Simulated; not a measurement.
**Run report: OsH3, single-point calculation**

- system: OsH3 (Cm, 8 atoms in the cell)
- method: DFT PBE, scalar-relativistic, plane waves, PAW, no spin polarisation

The structure was made by swapping elements on the sites of another compound; it need not be a known phase. It belongs to a series of runs on one base structure; here: the structure that the rattled Cu3Au (L1_2) type (Pm-3m, No. 221) fell into. Figures and captions count atoms from 1; the log counts them from 0 in places.

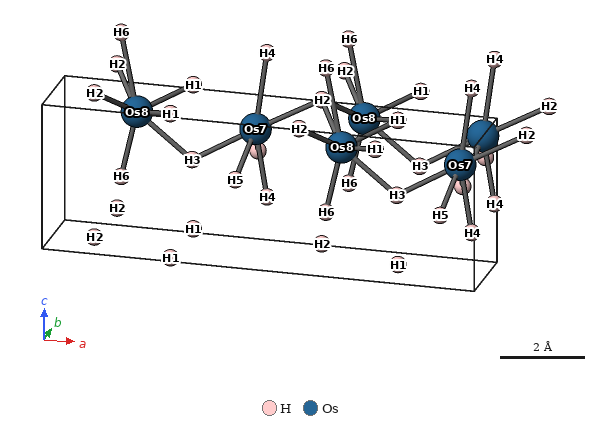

**Figure 1.** The structure (ball-and-stick view of the cell 2 times as large as that of the calculation, set on its symmetry axes, seen slightly off an axis; bonded neighbours outside the cell are drawn too; atoms are numbered from 1 in the order of the input).

### Summary

| quantity | value |
| --- | --- |
| outcome | converged |
| space group (tolerance 0.01 Å) | Cm (8) |
| electrons treated | 38 |
| free energy | −22861.1515 eV |
| Fermi energy | 13.112 eV |
| gap on the k-point mesh | none (metallic) |
| pressure | −0.01 GPa |
| largest force (length of the vector) | 0.145 eV/Å |
| hardware | 1 thread of Intel Xeon @ 2.70GHz, 189 GiB of memory available, shared host |
| wall time | 7.1 s |
| peak memory | 0.41 GiB |

Spin–orbit coupling is left out, which matters for Os.

### The input
```yaml
crystal:
  lattice:
    - [5.2898336013, -1.4539099026, 0.0]
    - [5.2898336013, 1.4539099026, 0.0]
    - [-0.1864422991, 0.0, 3.5627740147]
  atoms:
    - { symbol: H, position: [0.2972069393, 0.2972069393, 0.0257473737] }
    - { symbol: H, position: [0.1210066775, 0.1210066775, 0.1175716303] }
    - { symbol: H, position: [0.8209886096, 0.8209886096, 0.6135112722] }
    - { symbol: H, position: [0.9941058613, 0.9941058613, 0.4060863872] }
    - { symbol: H, position: [0.4471238791, 0.4471238791, 0.6115488264] }
    - { symbol: H, position: [0.6569525181, 0.6569525181, 0.4480091254] }
    - { symbol: Os, position: [0.9677765051, 0.9677765051, 0.8691031064] }
    - { symbol: Os, position: [0.6932667942, 0.6932667942, 0.9084222784] }
basis:
  ecutwfc: 420
kpoints:
  mp_grid: { grid: [6, 6, 6] }
hamiltonian:
  xc: pbe
scf:
  occupations: { method: gaussian, width: 0.1 }
  lower_state_search: "off"
output:
  forces: true
  stress: true
  eigenvalues: true
```

Launched with:
```bash
dft run input.yaml --threads 1 --pin off --max-ram 2560MiB --backend cpu --events-out ev --progress --plain --runs-dir out
```

### What the program printed
```
Engine: dft, x86_64-unknown-linux-gnu
Pseudopotentials: kind: paw
Pseudopotential: H, paw, valence charge 1, recommended cutoff 420 eV (normal), H.paw
Pseudopotential: Os, paw, valence charge 16, recommended cutoff 420 eV (normal), Os.paw
Functional definition: PBE
  parameter kappa = 0.804
  parameter beta = 0.06672455060314922
  exchange = pbe_x(kappa = kappa, mu = beta*pi^2/3)
  correlation = pbe_c(beta = beta)
Crystal: 8 atoms, lattice volume = 54.802 Å³
Basis set: ecut = 420 eV, 1065 PW (Γ), exchange–correlation on 80×80×48 points (8 copies of the dense FFT grid, shifted against one another)
Bands: 27, of which v1, the nominal top of the filled ones, is band 19 counted from 1 (18 counted from 0)
Symmetry: 2 space group operations
Space group: Cm (ITA 8), of the structure as read, at distance tolerance 3.8e-5 Å
k-points: 68 of 216 (time reversal used)
Non-local potential: H, projectors of the file, l = 0: 2, l = 1: 1
Non-local potential: Os, projectors of the file, l = 0: 3, l = 1: 2, l = 2: 2, l = 3: 1
PAW form: soft (Blöchl's): semilocal exchange-correlation on the pseudo side does not see the compensation charge
PAW one-centre angular grid: H, 110 points (default); XC on 64 Gauss nodes
PAW one-centre angular grid: Os, 590 points (default); XC on 64 Gauss nodes
Initial density: superposition of atomic densities (neutral atoms: chi_scale 0, normalization atom), corrected by the library's trained network
Initial wavefunctions: pseudopotential atomic-orbital guess
Functional: x = pbe(κ = 0.804, μ = 0.2195149727645171), c = pbe(β = 0.06672455060314922)
SCF iter   1: F=—  HF=-22861.160096 eV  |F-HF|=—  |Δ(HF+E_count)|=         —  Δρ=1.57e-2  dr2=8.20e-2  ethr=1.77e-3  ⟨swp⟩=5.9  Hψ=7726  notcnv=0  defer=40
preconditioner: auto → Kerker (q_TF=auto, 2.567 Å⁻¹)  [metal: Δε(μ)=0.024 eV  Ē_g=9.673 eV  σ=0.100 eV  W_gap=0.13  n_scr=14 (ndim 8)  ℏωp=23.5 eV  f_vac=0.005  D(μ)=2.52/eV (n_scr^D=26)]
SCF iter   2: F=—  HF=-22861.153478 eV  |F-HF|=—  |Δ(HF+E_count)|=   6.62e-3  Δρ=8.55e-3  dr2=2.61e-2  ethr=2.16e-4  ⟨swp⟩=1.0  Hψ=2380  notcnv=0  defer=54
SCF iter   3: F=—  HF=-22861.151464 eV  |F-HF|=—  |Δ(HF+E_count)|=   2.01e-3  Δρ=1.00e-3  dr2=5.82e-4  ethr=6.88e-5  ⟨swp⟩=2.1  Hψ=2451  notcnv=0  defer=54
SCF iter   4: F=—  HF=-22861.151488 eV  |F-HF|=—  |Δ(HF+E_count)|=   2.43e-5  Δρ=2.38e-4  dr2=4.73e-5  ethr=1.53e-6  ⟨swp⟩=2.5  Hψ=2387  notcnv=0  defer=54
SCF iter   5: F=—  HF=-22861.151489 eV  |F-HF|=—  |Δ(HF+E_count)|=   2.00e-7  Δρ=7.19e-5  dr2=3.46e-6  ethr=1.25e-7  ⟨swp⟩=2.4  Hψ=2307  notcnv=0  defer=54
SCF iter   6: F=—  HF=-22861.151490 eV  |F-HF|=—  |Δ(HF+E_count)|=   1.05e-6  Δρ=1.93e-5  dr2=2.94e-7  ethr=9.11e-9  ⟨swp⟩=2.1  Hψ=2342  notcnv=0  defer=54
SCF iter   7: F=-22861.151490 eV  HF=-22861.151490 eV  |F-HF|=7.42e-9  |Δ(HF+E_count)|=   1.30e-7  Δρ=4.93e-6  dr2=1.59e-8  ethr=2.63e-10  ⟨swp⟩=8.7  Hψ=7100  notcnv=0
SCF 1 converged in 7 iterations: F = -22861.151490 eV  dr2 = 1.59e-8
  greatest PAW one-centre occupation: 1.000 electrons in one spin orbital (limit 2), on the Os atom at site 6 (counted from 0), in its partial waves of l = 0
SCF converged after 7 iterations
Free energy (F): -22861.151490 eV
Harris-Foulkes:  -22861.151490 eV  (|F-HF|=7.42e-9)
Internal energy: -22861.137684 eV  (E = F + TS)
E sigma→0 (E₀):  -22861.144587 eV
Entropy (-TS):   -0.013806 eV (-1.726 meV/atom)
Fermi energy:    13.111922 eV
--- Per-component energies (eV) ---
  E_band       = -483.482145
  E_kinetic    = 1208.216485
  E_local      = -2985.431443  (includes V_loc(G=0)·N_el)
  E_nonlocal   = 4.600391
  E_hartree    = 1175.074381
  E_xc         = -586.885004
  E_vxc        = -637.343288  (∫ρ·V_xc dr)
  E_paw        = -18027.119408  (= ΣΔE_a)
  E_vpaw       = -423.666131  (= ΣTr[D̂ρ^β])
  E_aug_tail   = -0.006677  (compensation charges beyond the density's cutoff)
  E_ewald      = -3649.586408
  E_smearing   = -0.013806  (= −TS)
  E_closure    = -0.000000  (closes the sum)
  Σ components = -22861.151490   (vs F -22861.151490, Δ=0.00e0)
--- Forces (eV/Å), atoms counted from 1 ---
  atom   1  H      0.02197626     0.00000000     0.01304443
  atom   2  H     -0.00551856     0.00000000     0.02727181
  atom   3  H     -0.00852418     0.00000000    -0.02349132
  atom   4  H     -0.03565082     0.00000000    -0.05210981
  atom   5  H      0.01773979     0.00000000    -0.06377401
  atom   6  H      0.02927089     0.00000000    -0.00930086
  atom   7  Os    -0.06947730     0.00000000     0.12724811
  atom   8  Os     0.05014929     0.00000000    -0.01898024
  max |Σ_I F_I| component: 9.19e-5 eV/Å
--- Stress (GPa, compression-positive) ---
       -0.550534       0.000000      -0.017082
        0.000000      -0.743543       0.000000
       -0.017081       0.000000       1.267089
  P = ⅓ Tr σ = -0.0090 GPa (-0.090 kbar)
--- Band table (eV; the first three rows and the last of 68) ---
  k-point 0: bands = ["-72.7796", "-72.7165", "-32.5645", "-32.2266", "-32.1604", "-32.1048", "-32.0733", "-31.9945", "1.3683", "4.7788", "6.2114", "7.0368", "7.7964", "8.4866", "10.1520", "11.6894", "12.9136", "13.0806", "13.0949", "13.3821", "13.9203", "16.6517", "19.0209", "19.2460", "22.7186", "23.1616", "23.7460"]
  k-point 1: bands = ["-72.7795", "-72.7163", "-32.5642", "-32.2262", "-32.1642", "-32.1150", "-32.0729", "-31.9998", "1.7006", "4.9078", "6.2869", "7.0957", "7.8366", "8.6697", "10.2822", "11.6990", "12.7731", "12.9224", "13.0219", "13.3446", "13.4671", "16.1897", "18.1457", "19.3316", "21.7936", "22.8513", "23.9678"]
  k-point 2: bands = ["-72.7791", "-72.7160", "-32.5636", "-32.2254", "-32.1727", "-32.1351", "-32.0720", "-32.0095", "2.5226", "4.8522", "6.5766", "7.0328", "8.3371", "9.3077", "10.5171", "11.7160", "12.4184", "12.5127", "12.7338", "12.8299", "13.3322", "14.7463", "16.7746", "19.2510", "20.2997", "21.7540", "23.8643"]
  k-point 67: bands = ["-72.7766", "-72.7182", "-32.4259", "-32.2861", "-32.2310", "-32.1250", "-32.0683", "-32.0654", "3.9337", "4.6708", "5.8192", "6.9112", "8.2704", "10.3094", "10.8153", "11.0401", "11.5691", "12.1861", "12.5552", "12.8898", "12.9496", "14.5025", "17.3685", "18.7716", "20.4297", "22.5331", "23.7751"]
```

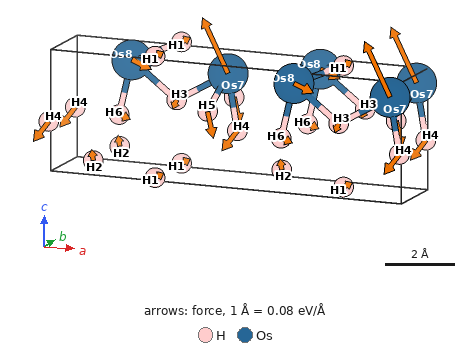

**Figure 2.** Forces on the atoms as orange arrows (ball-and-stick view of the cell 2 times as large as that of the calculation, set on its symmetry axes, seen slightly off an axis; atoms are numbered from 1 in the order of the input). The largest act on Os7 (0.14 eV/Å); H5 (0.07 eV/Å); H4 (0.06 eV/Å); Os8 (0.05 eV/Å). The geometry is not a stationary point of this energy.

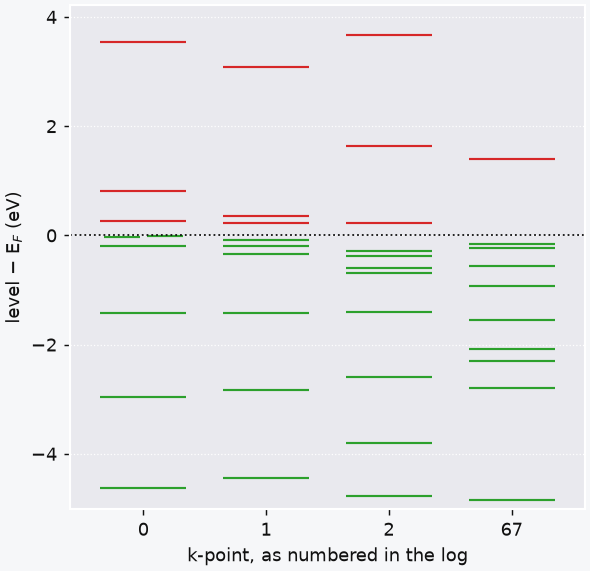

**Figure 3.** Kohn–Sham levels near the Fermi level (dotted) at the few k-points that the log prints; levels within 0.02 eV of each other stand side by side. The system is metallic on the full mesh.
